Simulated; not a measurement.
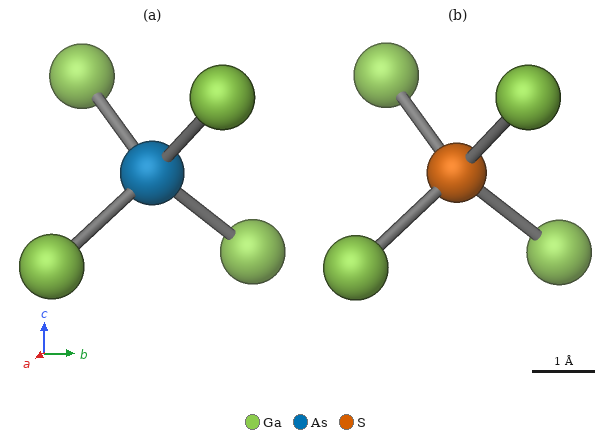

Left: perfect GaAs. Right: the same region with one point defect, after relaxing the atoms in a supercell of 64 sites. A ball-and-stick model of the atoms within 3.8 Å of one point, seen slightly off an axis.

Computed with DFT, PBEsol, PAW, plane waves. (plane-wave cutoff 420 eV; k-point mesh 1 × 1 × 1; mesh shifted by (0.25, 0.25, 0.25); no spin polarisation) Fermi-Dirac smearing of 0.01 eV. A uniform background neutralises the charged cell. The axes drawn are those of the host's conventional cell.

What kind of defect was made?

Answer. An arsenic atom is replaced by sulfur.

The charge state of the cell is +1.

How does the lattice respond?

Answer. In the host the As atom has 4 Ga at 2.45 Å; the S atom ends with 4 Ga at 2.46 to 2.48 Å. Of the host's atoms, a gallium atom moves furthest from its site, by 0.03 Å.

Limits of the set-up: the cell is charged, on a uniform background, and energies carry no finite-size correction.

Timing: the PBEsol relaxation behind this (64 atoms in its input) took 3.4 s of wall time on one NVIDIA GB200 GPU, with 8 threads of Arm Neoverse V2. The machine was shared with other jobs. The program was a development build.
